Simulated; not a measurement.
# Ru4C5: one candidate of a structure search

Where does this trial cell of Ru4C5 go when cell and atoms are let free?

Program: an electronic-structure code. Level of theory: DFT PBE, scalar-relativistic, plane waves, PAW. These are calculated values, not measurements.

### 1 Starting point

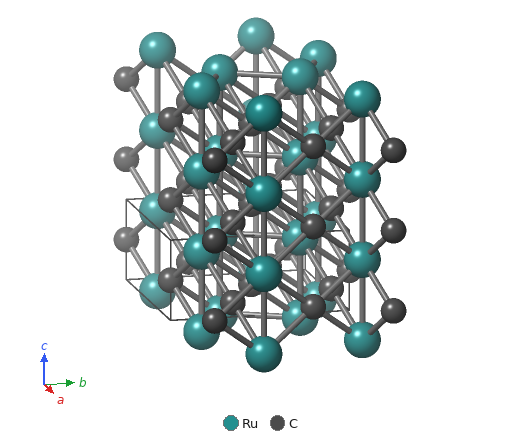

Start, viewed slightly off an axis; ruthenium teal, carbon dark grey. 2×1×3 cells are drawn. Atoms on the faces are drawn again on the opposite ones.

As a file:

```cif
data_structure
_symmetry_space_group_name_H-M 'P 1'
_symmetry_Int_Tables_number 1
_cell_length_a 5.9934
_cell_length_b 5.9934
_cell_length_c 2.6803
_cell_angle_alpha 90.000
_cell_angle_beta 90.000
_cell_angle_gamma 90.000
_cell_volume 96.28
loop_
_atom_site_label
_atom_site_type_symbol
_atom_site_fract_x
_atom_site_fract_y
_atom_site_fract_z
_atom_site_occupancy
Ru1 Ru 0.90000 0.30000 0.00000 1
Ru2 Ru 0.30000 0.10000 0.00000 1
Ru3 Ru 0.70000 0.90000 0.00000 1
Ru4 Ru 0.10000 0.70000 0.00000 1
C1 C 0.20000 0.40000 0.50000 1
C2 C 0.60000 0.20000 0.50000 1
C3 C 0.00000 0.00000 0.50000 1
C4 C 0.40000 0.80000 0.50000 1
C5 C 0.80000 0.60000 0.50000 1
```

A structure generator made this guess: ordered vacancies on the cation sites of caesium chloride (P4/m, No. 83). Lengths come from tabulated atomic sizes and are only a guess.

### 2 The guess as it stands, on a coarse mesh

File input.yaml:

```yaml
crystal:
  lattice:
    - [5.99343595, 0.0, 0.0]
    - [0.0, 5.99343595, 0.0]
    - [0.0, 0.0, 2.68034604]
  atoms:
    - { symbol: Ru, position: [0.9, 0.3, 0.0] }
    - { symbol: Ru, position: [0.3, 0.1, 0.0] }
    - { symbol: Ru, position: [0.7, 0.9, 0.0] }
    - { symbol: Ru, position: [0.1, 0.7, 0.0] }
    - { symbol: C, position: [0.2, 0.4, 0.5] }
    - { symbol: C, position: [0.6, 0.2, 0.5] }
    - { symbol: C, position: [0.0, 0.0, 0.5] }
    - { symbol: C, position: [0.4, 0.8, 0.5] }
    - { symbol: C, position: [0.8, 0.6, 0.5] }
basis:
  ecutwfc: 420
kpoints:
  mp_grid: { grid: [4, 4, 6] }
hamiltonian:
  xc: pbe
scf:
  occupations: { method: gaussian, width: 0.1 }
  lower_state_search: "off"
output:
  forces: true
  stress: true
  eigenvalues: true
```

The run is started by

```sh
> dft run input.yaml --threads 1 --pin off --max-ram 2560MiB --backend cpu --events-out ev --progress --plain --runs-dir out
```

Standard output (excerpt; [...] marks lines left out):

```text
Warning: RAYON_NUM_THREADS=1 ignored (pool sized by the plan → 1); use --threads N
[...]
Pseudopotentials: kind: paw
Pseudopotential: Ru, paw, valence charge 16, recommended cutoff 420 eV (normal), Ru.paw
Pseudopotential: C, paw, valence charge 4, recommended cutoff 420 eV (normal), C.paw
Functional definition: PBE
[...]
Crystal: 9 atoms, lattice volume = 96.281 Å³
Basis set: ecut = 420 eV, 1893 PW (Γ), exchange–correlation on 90×90×36 points (8 copies of the dense FFT grid, shifted against one another)
Bands: 51, of which v1, the nominal top of the filled ones, is band 42 counted from 1 (41 counted from 0)
Symmetry: 8 space group operations
Space group: P4/m (ITA 83), of the structure as read, at distance tolerance 4.6e-5 Å
[...]
Entropy (-TS):   -0.031267 eV (-3.474 meV/atom)
Fermi energy:    16.937873 eV
[...]
--- Forces (eV/Å), atoms counted from 1 ---
  atom   1  Ru    -1.21092737     1.47143801     0.00000000
  atom   2  Ru     1.47143801     1.21092737     0.00000000
  atom   3  Ru    -1.47143801    -1.21092737     0.00000000
  atom   4  Ru     1.21092737    -1.47143801     0.00000000
  atom   5  C     -1.97977282    -0.33297632     0.00000000
  atom   6  C      0.33297632    -1.97977282     0.00000000
  atom   7  C      0.00000000     0.00000000     0.00000000
  atom   8  C     -0.33297632     1.97977282     0.00000000
[...]
--- Stress (GPa, compression-positive) ---
      -20.757688       0.000000       0.000000
       -0.000000     -20.757688       0.000000
        0.000000       0.000000     -10.929840
  P = ⅓ Tr σ = -17.4817 GPa (-174.817 kbar)
--- Band table (eV; the first three rows and the last of 24) ---
[...]
```

Run time: 4.3 s. Hardware: 1 thread of Intel Xeon 6975P-C (Granite Rapids), shared host; peak memory 0.45 GiB.

Read-out: pressure -17.5 GPa, largest force 2.01 eV/Å, gap on this mesh none (metal). A cheap, loose relaxation comes first.

(Continued in part 2 of 3.)
